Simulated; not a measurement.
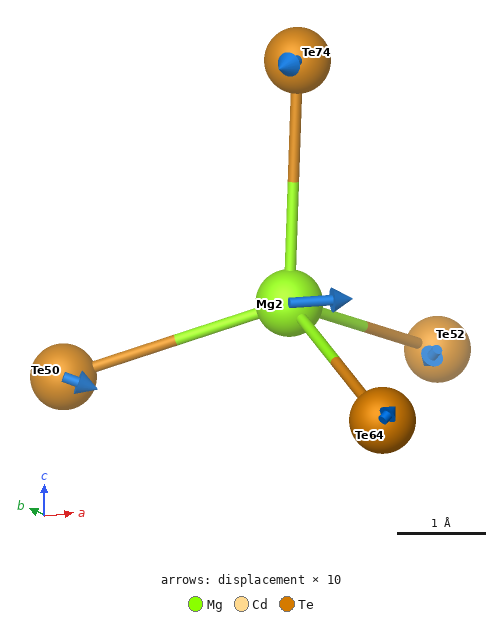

This is a relaxation of crystalline Mg$_{42}$Cd$_{6}$Te$_{48}$ (a generated structure, set up in P1). The starting structure is drawn; blue arrows show the displacements, 10 times their true length.

The picture is a ball-and-stick view of the atoms within 4.2 Å of the atom that moves most (axes of the cell of the calculation), seen from a free direction.

Computed with DFT, PBEsol, PAW, plane waves. Settings: plane-wave cutoff 420 eV; k-point mesh 1 × 1 × 1; mesh shifted by (0.25, 0.25, 0.25); no spin polarisation; cell relaxed at fixed alpha, beta, gamma; force threshold 0.03 eV/Å; at most 80 steps.

What happened in the run?

Mg2 moves most relative to the cell: 0.075 Å roughly along +a. By element the largest moves are Mg 0.075 Å, Te 0.065 Å, Cd 0.038 Å. Cell: a 13.692 → 13.678 Å (−0.1 %), b 15.810 → 15.807 Å (0.0 %), c 14.851 → 14.859 Å (+0.1 %). Volume −0.1 %. Some distances before and after: Mg2–Te52 2.828 → 2.787 Å, Mg2–Te50 2.753 → 2.785 Å, Mg2–Te64 2.811 → 2.788 Å, Mg2–Te74 2.798 → 2.792 Å. Among the angles between lasting bonds that change: Te52–Mg2–Te74 106.5° → 109.4°. The space group stays P1 (No. 1). Over 2 accepted moves (3 points after the start) the energy falls by 3.4 meV per atom. Largest force component: 0.43 eV/Å at the start, 0.014 eV/Å at the end. The pressure goes from 0.04 to 0.01 GPa. At 1 point the geometry stayed and the basis and grid were re-selected for the new cell (energy shift of less than 0.05 meV per atom at most each time). The run took 18 s on 1 × NVIDIA GB300 Max-Q with 8 threads of Arm Neoverse-V2, peak memory 2.9 GiB.
